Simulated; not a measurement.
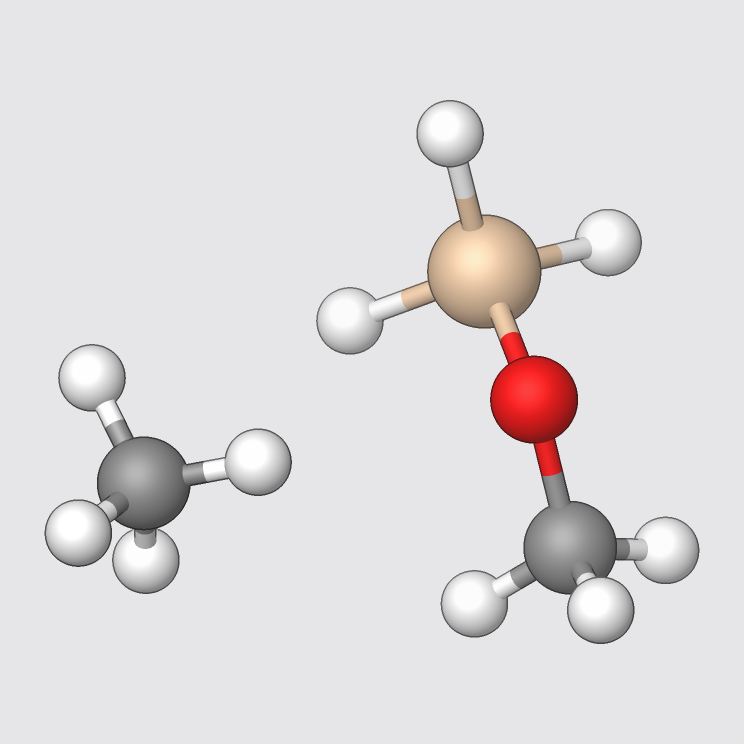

A ball-and-stick model of a molecule. Colours: silicon light orange, carbon grey, hydrogen white, oxygen red.

The computed structure is the end point of a PBE0-D4/def2-TZVP optimisation.

Give the formula.

Answer. C₂H₁₀OSi, 14 atoms: 2 carbon, 10 hydrogen, 1 oxygen and 1 silicon. Judged by distances it falls into 2 fragments: CH6OSi, CH4.

What is the point group of this geometry?

Answer. C1.

Cost: the PBE0-D4/def2-TZVP run behind this (14 atoms in its input) took 47 s on 8 threads of Arm Neoverse V2. The host was shared, so the time is rough. The program was a development build.
